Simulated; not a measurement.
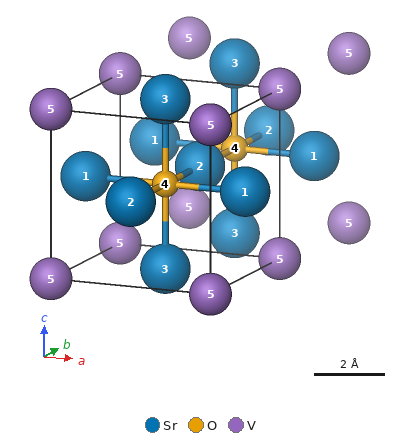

The starting structure (ball-and-stick view of the cell of the calculation, repeated 1 × 2 × 1, seen slightly off an axis; atoms are numbered from 1 in the order of the input).

Run report: Sr3VO, geometry relaxation (part 1 of 3)

- system: Sr3VO (5 atoms in the cell)
- method: DFT with r2SCAN, PAW plane waves, spin–orbit coupling

The structure is a generated one, with these elements put on the sites of a known structure type; it need not be a known phase. Figures and captions count atoms from 1; the log counts them from 0 in places.

The program's output
```
Engine: dft, aarch64-unknown-linux-gnu
Pseudopotentials: kind: paw_fr
Pseudopotential: Sr, paw_fr, valence charge 10, recommended cutoff 500 eV (meta_gga), Sr.paw#standard-fr
Pseudopotential: O, paw_fr, valence charge 6, recommended cutoff 500 eV (meta_gga), O.paw#standard-fr
Pseudopotential: V, paw_fr, valence charge 13, recommended cutoff 500 eV (meta_gga), V.paw#standard-fr
Functional definition: r2SCAN
  parameter k0 = 0.174
  parameter k1 = 0.065
  parameter a1 = 4.9479
  exchange = r2scan_x(k0 = k0, k1 = k1, a1 = a1)
  correlation = r2scan_c
Crystal: 5 atoms, lattice volume = 126.089 Å³
Basis set: ecut = 500 eV, 3191 PW (Γ), exchange–correlation on 160×160×160 points (64 copies of the dense FFT grid, shifted against one another)
Bands: 60, of which v1, the nominal top of the filled ones, is band 49 counted from 1 (48 counted from 0)
Symmetry: 8 space group operations + 8 with time reversal
Magnetic group: BNS 123.345 (UNI 1005), of the structure as read, at distance tolerance 5.0e-5 Å
k-points: 18 of 125 (time reversal used)
Projection manifold: j_resolved (fully-relativistic pseudo-atomic orbitals)
Non-local potential: Sr, projectors of the file, l = 0: 3, l = 1: 4, l = 2: 4
Non-local potential: O, projectors of the file, l = 0: 2, l = 1: 4, l = 2: 2
Non-local potential: V, projectors of the file, l = 0: 3, l = 1: 4, l = 2: 6, l = 3: 2
PAW form: soft (Blöchl's): semilocal exchange-correlation on the pseudo side does not see the compensation charge
PAW frozen core: Sr, regenerated for the run's functional (the file was generated under x = pbe(κ = 0.804, μ = 0.2195149727645171), c = pbe(β = 0.06672455060314922))
PAW frozen core: O, regenerated for the run's functional (the file was generated under x = pbe(κ = 0.804, μ = 0.2195149727645171), c = pbe(β = 0.06672455060314922))
PAW frozen core: V, regenerated for the run's functional (the file was generated under x = pbe(κ = 0.804, μ = 0.2195149727645171), c = pbe(β = 0.06672455060314922))
PAW one-centre angular grid: Sr, 302 points (default); XC on 160 Gauss nodes
PAW one-centre angular grid: O, 302 points (default); XC on 160 Gauss nodes
PAW one-centre angular grid: V, 590 points (default); XC on 160 Gauss nodes
Initial density: read from a saved state, or passed on in memory by an earlier SCF of this step, an earlier step, the calling program or the single point that the run made first
Starting moments: Σ|m| = 2 μB on 1 of 5 sites; this step starts from the density that it was given
Initial wavefunctions: pseudopotential atomic-orbital guess
Functional: x = r2scan, c = r2scan; τ floored in thin density (d = 2e-4 eV/Å³)
iter 1 solved again at ethr=2.48e-6 eV; its pass at ethr=3.10e-3 eV (dr2=1.22e-3 eV) is discarded
SCF iter   1: F=-14138.212843 eV  HF=-14138.175725 eV  |F-HF|=3.71e-2  |Δ(HF+E_count)|=         —  Δρ=3.74e-3  dr2=1.30e-2  dr2_τ=1.44e-3  dr2_m=2.69e-3  ethr=2.48e-6  |M|=4.61e0 ∫|m|=4.61e0 μB  |m|>n=0.0e0 m-floor=0.0e0 τ_xc=4.5e-3  β_m=1.00  ⟨swp⟩=3.2  Hψ=9515  notcnv=0
eigensolver tolerance schedule calibrated: the retry pair's looser diagonalisation under-reported the residual by θ = 0.91 (0.29/decade); ethr = c·dr2/N_el runs at the constant in force after the calibration composes with the one it found (an armed cap, an earlier calibration), c = 1.2e-2
preconditioner: auto → Resta (q_TF=auto, 2.331 Å⁻¹)  ε∞=10.7  [insulator: Δε(μ)=0.052 eV  Ē_g=4.113 eV  σ=0.041 eV  W_gap=0.60  n_scr=26 (ndim 8)  ℏωp=12.8 eV  f_vac=0.000  D(μ)=3.15/eV (n_scr^D=18)  ε∞_Penn≈10.7]
spin=Noncollinear: Resta preconditioning applied to the charge; magnetization (m_x, m_y, m_z) channels mix plain (no charge-response kernel on spin).
SCF iter   2: F=-14138.226851 eV  HF=-14138.218026 eV  |F-HF|=8.83e-3  |Δ(HF+E_count)|=   4.23e-2  Δρ=2.48e-3  dr2=1.67e-3  dr2_τ=3.61e-4  dr2_m=1.77e-3  ethr=2.48e-6  |M|=4.59e0 ∫|m|=4.59e0 μB  |m|>n=0.0e0 m-floor=0.0e0 τ_xc=4.4e-3  β_m=1.00  ⟨swp⟩=3.1  Hψ=2537  notcnv=0  κ⁻¹=1.0e0(r=1)
SCF iter   3: F=-14138.227824 eV  HF=-14138.222934 eV  |F-HF|=4.89e-3  |Δ(HF+E_count)|=   4.91e-3  Δρ=1.69e-3  dr2=1.13e-3  dr2_τ=1.64e-4  dr2_m=5.53e-5  ethr=3.99e-7  |M|=4.56e0 ∫|m|=4.57e0 μB  |m|>n=0.0e0 m-floor=0.0e0 τ_xc=4.3e-3  β_m=1.00  ⟨swp⟩=2.7  Hψ=2312  notcnv=0  κ⁻¹=2.2e-3(r=2)
SCF iter   4: F=-14138.225691 eV  HF=-14138.228889 eV  |F-HF|=3.20e-3  |Δ(HF+E_count)|=   5.95e-3  Δρ=1.54e-3  dr2=4.01e-3  dr2_τ=6.58e-5  dr2_m=6.44e-4  ethr=2.69e-7  |M|=4.53e0 ∫|m|=4.54e0 μB  |m|>n=0.0e0 m-floor=0.0e0 τ_xc=4.3e-3  β_m=1.00  ⟨swp⟩=3.4  Hψ=2536  notcnv=0  κ⁻¹=4.7e-4(r=3)
SCF iter   5: F=-14138.228868 eV  HF=-14138.228885 eV  |F-HF|=1.71e-5  |Δ(HF+E_count)|=   3.73e-6  Δρ=7.84e-4  dr2=1.78e-4  dr2_τ=7.61e-6  dr2_m=1.78e-4  ethr=2.69e-7  |M|=4.53e0 ∫|m|=4.53e0 μB  |m|>n=0.0e0 m-floor=0.0e0 τ_xc=4.3e-3  β_m=1.00  ⟨swp⟩=3.0  Hψ=2290  notcnv=0  κ⁻¹=1.8e-4(r=4)
SCF iter   6: F=-14138.228968 eV  HF=-14138.228934 eV  |F-HF|=3.39e-5  |Δ(HF+E_count)|=   4.86e-5  Δρ=4.10e-4  dr2=3.46e-5  dr2_τ=2.57e-6  dr2_m=4.85e-5  ethr=4.23e-8  |M|=4.52e0 ∫|m|=4.52e0 μB  |m|>n=0.0e0 m-floor=0.0e0 τ_xc=4.2e-3  β_m=1.20  ⟨swp⟩=3.0  Hψ=2063  notcnv=0
Mixer restart at iter 6: flushing history
spin-set hold released at iteration 6 (site moments contracting): the magnetisation degrees of freedom join the quasi-Newton model from the next iteration; the mixer history was flushed
SCF iter   7: F=-14138.228990 eV  HF=-14138.228990 eV  |F-HF|=5.17e-7  |Δ(HF+E_count)|=   5.67e-5  Δρ=2.23e-4  dr2=7.14e-5  dr2_τ=4.79e-7  dr2_m=3.34e-6  ethr=8.25e-9  |M|=4.51e0 ∫|m|=4.51e0 μB  |m|>n=0.0e0 m-floor=0.0e0 τ_xc=4.2e-3  β_m=1.20  ⟨swp⟩=3.1  Hψ=2113  notcnv=0  κ⁻¹=1.0e0(r=1)
SCF iter   8: F=-14138.229029 eV  HF=-14138.229013 eV  |F-HF|=1.63e-5  |Δ(HF+E_count)|=   2.24e-5  Δρ=1.65e-4  dr2=3.30e-5  dr2_τ=2.48e-7  dr2_m=1.80e-6  ethr=8.25e-9  |M|=4.50e0 ∫|m|=4.51e0 μB  |m|>n=0.0e0 m-floor=0.0e0 τ_xc=4.2e-3  β_m=1.20  ⟨swp⟩=2.4  Hψ=1977  notcnv=0  κ⁻¹=2.2e-1(r=2)
SCF iter   9: F=-14138.229054 eV  HF=-14138.229049 eV  |F-HF|=5.26e-6  |Δ(HF+E_count)|=   3.59e-5  Δρ=1.19e-4  dr2=1.47e-5  dr2_τ=1.60e-7  dr2_m=1.63e-6  ethr=7.84e-9  |M|=4.50e0 ∫|m|=4.50e0 μB  |m|>n=0.0e0 m-floor=0.0e0 τ_xc=4.2e-3  β_m=1.20  ⟨swp⟩=2.9  Hψ=2070  notcnv=0  κ⁻¹=8.8e-3(r=3)
SCF iter  10: F=-14138.229065 eV  HF=-14138.229062 eV  |F-HF|=3.24e-6  |Δ(HF+E_count)|=   1.32e-5  Δρ=6.74e-5  dr2=3.40e-6  dr2_τ=6.00e-8  dr2_m=1.00e-7  ethr=3.49e-9  |M|=4.49e0 ∫|m|=4.50e0 μB  |m|>n=0.0e0 m-floor=0.0e0 τ_xc=4.2e-3  β_m=1.20  ⟨swp⟩=3.4  Hψ=2149  notcnv=0  κ⁻¹=3.8e-3(r=4)
SCF iter  11: F=-14138.229066 eV  HF=-14138.229066 eV  |F-HF|=1.39e-7  |Δ(HF+E_count)|=   3.47e-6  Δρ=2.04e-5  dr2=9.18e-7  dr2_τ=7.14e-9  dr2_m=1.20e-7  ethr=8.10e-10  |M|=4.49e0 ∫|m|=4.50e0 μB  |m|>n=0.0e0 m-floor=0.0e0 τ_xc=4.2e-3  β_m=1.20  ⟨swp⟩=3.3  Hψ=2131  notcnv=0  κ⁻¹=1.2e-3(r=5)
SCF iter  12: F=-14138.229067 eV  HF=-14138.229067 eV  |F-HF|=1.37e-7  |Δ(HF+E_count)|=   1.10e-6  Δρ=1.38e-5  dr2=2.93e-7  dr2_τ=4.82e-9  dr2_m=6.89e-9  ethr=2.18e-10  |M|=4.49e0 ∫|m|=4.50e0 μB  |m|>n=0.0e0 m-floor=0.0e0 τ_xc=4.2e-3  β_m=1.20  ⟨swp⟩=4.0  Hψ=2273  notcnv=0  κ⁻¹=6.5e-4(r=6)
iter 13 did not close the SCF: its close was put off for a magnetic moment that had not settled (scf_convergence_deferred on its scf_iter line)
SCF iter  13: F=-14138.229067 eV  HF=-14138.229067 eV  |F-HF|=1.18e-7  |Δ(HF+E_count)|=   9.71e-8  Δρ=7.82e-6  dr2=6.43e-8  dr2_τ=2.34e-9  dr2_m=1.77e-8  ethr=2.38e-11  |M|=4.49e0 ∫|m|=4.50e0 μB  |m|>n=0.0e0 m-floor=0.0e0 τ_xc=4.2e-3  β_m=1.20  ⟨swp⟩=10.3  Hψ=8494  notcnv=0  κ⁻¹=2.3e-4(r=7)
SCF iter  14: F=-14138.229067 eV  HF=-14138.229067 eV  |F-HF|=1.60e-8  |Δ(HF+E_count)|=   2.28e-7  Δρ=4.43e-6  dr2=1.85e-8  dr2_τ=3.21e-10  dr2_m=1.71e-9  ethr=1.53e-11  |M|=4.49e0 ∫|m|=4.50e0 μB  |m|>n=0.0e0 m-floor=0.0e0 τ_xc=4.2e-3  ⟨swp⟩=7.2  Hψ=7844  notcnv=0
SCF 1 converged in 14 iterations: F = -14138.229067 eV  dr2 = 1.85e-8
  greatest PAW one-centre occupation: 1.002 electrons in one spin orbital (limit 2), on the V atom at site 4 (counted from 0), in its partial waves of l = 1
relax step   1: F+E_penalty+E_count = -14138.22906696 eV  Δ(F+E_penalty+E_count) = +0.000e0 eV  max|allowed force component| = 9.351e-20 eV/Å  Δτ_max = 0.0000 Å  P = +5.693 GPa  Ω = 126.089 Å³  (14 SCF iters, dr2 threshold 1.00e-7 eV, accepted)
Crystal: 5 atoms, lattice volume = 145.274 Å³
Basis set: ecut = 500 eV, 3743 PW (Γ), exchange–correlation on 160×160×160 points (64 copies of the dense FFT grid, shifted against one another)
Projection manifold: j_resolved (fully-relativistic pseudo-atomic orbitals)
Initial density: handed on by an earlier stage of this run
Initial wavefunctions: those handed on with the density
iter 1 solved again at ethr=9.27e-5 eV; its pass at ethr=3.10e-3 eV (dr2=4.54e-2 eV) is discarded
SCF iter   1: F=-14138.424838 eV  HF=-14137.475253 eV  |F-HF|=9.50e-1  |Δ(HF+E_count)|=         —  Δρ=5.18e-3  dr2=4.52e-2  dr2_τ=1.44e-1  dr2_m=6.12e-3  ethr=9.27e-5  |M|=4.60e0 ∫|m|=4.60e0 μB  |m|>n=0.0e0 m-floor=0.0e0 τ_xc=4.9e-3  β_m=1.20  ⟨swp⟩=2.6  Hψ=6276  notcnv=0
preconditioner: auto → Kerker (q_TF=auto, 2.276 Å⁻¹)  [metal: Δε(μ)=0.017 eV  Ē_g=3.885 eV  σ=0.041 eV  W_gap=0.23  n_scr=26 (ndim 8)  ℏωp=11.9 eV  f_vac=0.000  D(μ)=7.57/eV (n_scr^D=80)]
spin=Noncollinear: Kerker preconditioning applied to the charge; magnetization (m_x, m_y, m_z) channels mix plain (no charge-response kernel on spin).
SCF iter   2: F=-14138.475295 eV  HF=-14138.480049 eV  |F-HF|=4.75e-3  |Δ(HF+E_count)|=    1.00e0  Δρ=3.27e-3  dr2=2.28e-2  dr2_τ=4.22e-4  dr2_m=2.60e-4  ethr=9.22e-5  |M|=4.60e0 ∫|m|=4.60e0 μB  |m|>n=0.0e0 m-floor=0.0e0 τ_xc=4.9e-3  β_m=1.20  ⟨swp⟩=4.1  Hψ=2709  notcnv=0  defer=2  κ⁻¹=1.0e0(r=1)
SCF iter   3: F=-14138.486344 eV  HF=-14138.485550 eV  |F-HF|=7.94e-4  |Δ(HF+E_count)|=   5.50e-3  Δρ=2.33e-3  dr2=1.04e-2  dr2_τ=1.26e-4  dr2_m=5.41e-4  ethr=4.66e-5  |M|=4.60e0 ∫|m|=4.60e0 μB  |m|>n=0.0e0 m-floor=0.0e0 τ_xc=5.0e-3  β_m=1.20  ⟨swp⟩=2.5  Hψ=1535  notcnv=0  defer=6  κ⁻¹=3.9e-2(r=2)
SCF iter   4: F=-14138.489969 eV  HF=-14138.489754 eV  |F-HF|=2.15e-4  |Δ(HF+E_count)|=   4.20e-3  Δρ=1.81e-3  dr2=6.69e-3  dr2_τ=5.81e-5  dr2_m=2.36e-5  ethr=2.12e-5  |M|=4.60e0 ∫|m|=4.60e0 μB  |m|>n=0.0e0 m-floor=0.0e0 τ_xc=5.0e-3  β_m=1.20  ⟨swp⟩=2.6  Hψ=1521  notcnv=0  defer=6  κ⁻¹=6.6e-3(r=3)
SCF iter   5: F=-14138.490672 eV  HF=-14138.491996 eV  |F-HF|=1.32e-3  |Δ(HF+E_count)|=   2.24e-3  Δρ=1.23e-3  dr2=5.06e-3  dr2_τ=2.78e-5  dr2_m=2.21e-4  ethr=1.37e-5  |M|=4.60e0 ∫|m|=4.60e0 μB  |m|>n=0.0e0 m-floor=0.0e0 τ_xc=5.1e-3  β_m=1.20  ⟨swp⟩=2.4  Hψ=1552  notcnv=0  defer=19  κ⁻¹=3.3e-3(r=4)
SCF iter   6: F=-14138.492035 eV  HF=-14138.491869 eV  |F-HF|=1.66e-4  |Δ(HF+E_count)|=   1.27e-4  Δρ=6.10e-4  dr2=9.02e-4  dr2_τ=9.62e-6  dr2_m=2.73e-5  ethr=1.03e-5  |M|=4.60e0 ∫|m|=4.60e0 μB  |m|>n=0.0e0 m-floor=0.0e0 τ_xc=5.1e-3  β_m=1.20  ⟨swp⟩=2.8  Hψ=2221  notcnv=0  defer=61  κ⁻¹=1.4e-3(r=5)
SCF iter   7: F=-14138.492267 eV  HF=-14138.492213 eV  |F-HF|=5.36e-5  |Δ(HF+E_count)|=   3.44e-4  Δρ=6.31e-4  dr2=5.33e-4  dr2_τ=1.21e-5  dr2_m=2.41e-5  ethr=1.84e-6  |M|=4.60e0 ∫|m|=4.60e0 μB  |m|>n=0.0e0 m-floor=0.0e0 τ_xc=5.1e-3  β_m=1.20  ⟨swp⟩=2.0  Hψ=1332  notcnv=0  defer=61  κ⁻¹=3.4e-4(r=6)
SCF iter   8: F=-14138.492381 eV  HF=-14138.492560 eV  |F-HF|=1.79e-4  |Δ(HF+E_count)|=   3.47e-4  Δρ=5.45e-4  dr2=4.75e-4  dr2_τ=6.23e-6  dr2_m=7.72e-5  ethr=1.09e-6  |M|=4.60e0 ∫|m|=4.60e0 μB  |m|>n=0.0e0 m-floor=0.0e0 τ_xc=5.1e-3  β_m=1.20  ⟨swp⟩=3.0  Hψ=2124  notcnv=0  defer=61  κ⁻¹=1.3e-4(r=7)
SCF iter   9: F=-14138.492432 eV  HF=-14138.492414 eV  |F-HF|=1.73e-5  |Δ(HF+E_count)|=   1.46e-4  Δρ=2.41e-4  dr2=9.89e-5  dr2_τ=9.21e-7  dr2_m=8.13e-6  ethr=9.70e-7  |M|=4.60e0 ∫|m|=4.60e0 μB  |m|>n=0.0e0 m-floor=0.0e0 τ_xc=5.1e-3  β_m=1.20  ⟨swp⟩=2.6  Hψ=1611  notcnv=0  defer=73  κ⁻¹=5.4e-5(r=8)
SCF iter  10: F=-14138.492507 eV  HF=-14138.492502 eV  |F-HF|=4.45e-6  |Δ(HF+E_count)|=   8.79e-5  Δρ=1.34e-4  dr2=2.01e-5  dr2_τ=6.60e-7  dr2_m=7.27e-7  ethr=2.02e-7  |M|=4.60e0 ∫|m|=4.60e0 μB  |m|>n=0.0e0 m-floor=0.0e0 τ_xc=5.1e-3  β_m=1.20  ⟨swp⟩=2.5  Hψ=1619  notcnv=0  defer=76  κ⁻¹=3.0e-4(r=8)
SCF iter  11: F=-14138.492516 eV  HF=-14138.492512 eV  |F-HF|=3.84e-6  |Δ(HF+E_count)|=   9.77e-6  Δρ=6.17e-5  dr2=5.56e-6  dr2_τ=1.46e-7  dr2_m=3.33e-7  ethr=4.10e-8  |M|=4.60e0 ∫|m|=4.60e0 μB  |m|>n=0.0e0 m-floor=0.0e0 τ_xc=5.1e-3  β_m=1.20  ⟨swp⟩=3.0  Hψ=1960  notcnv=0  defer=76  κ⁻¹=2.6e-4(r=8)
SCF iter  12: F=-14138.492519 eV  HF=-14138.492517 eV  |F-HF|=1.72e-6  |Δ(HF+E_count)|=   5.38e-6  Δρ=3.28e-5  dr2=1.37e-6  dr2_τ=3.40e-8  dr2_m=9.09e-8  ethr=1.14e-8  |M|=4.60e0 ∫|m|=4.60e0 μB  |m|>n=0.0e0 m-floor=0.0e0 τ_xc=5.1e-3  β_m=1.20  ⟨swp⟩=2.2  Hψ=1388  notcnv=0  defer=76  κ⁻¹=8.5e-5(r=8)
SCF iter  13: F=-14138.492521 eV  HF=-14138.492521 eV  |F-HF|=1.21e-7  |Δ(HF+E_count)|=   3.74e-6  Δρ=1.67e-5  dr2=4.57e-7  dr2_τ=4.82e-9  dr2_m=2.28e-8  ethr=1.02e-9  |M|=4.60e0 ∫|m|=4.60e0 μB  |m|>n=0.0e0 m-floor=0.0e0 τ_xc=5.1e-3  ⟨swp⟩=16.5  Hψ=9959  notcnv=0
SCF 2 converged in 13 iterations: F = -14138.492521 eV  dr2 = 4.57e-7
```

The run behind this (5 atoms in its input) took 20 min (wall time) on 2 threads (processor not recorded). Command: `dft run input.yaml --threads 2 --pin off --max-ram 2560MiB --backend cpu --events-out ev --progress --plain --runs-dir out`. The program was a development build.
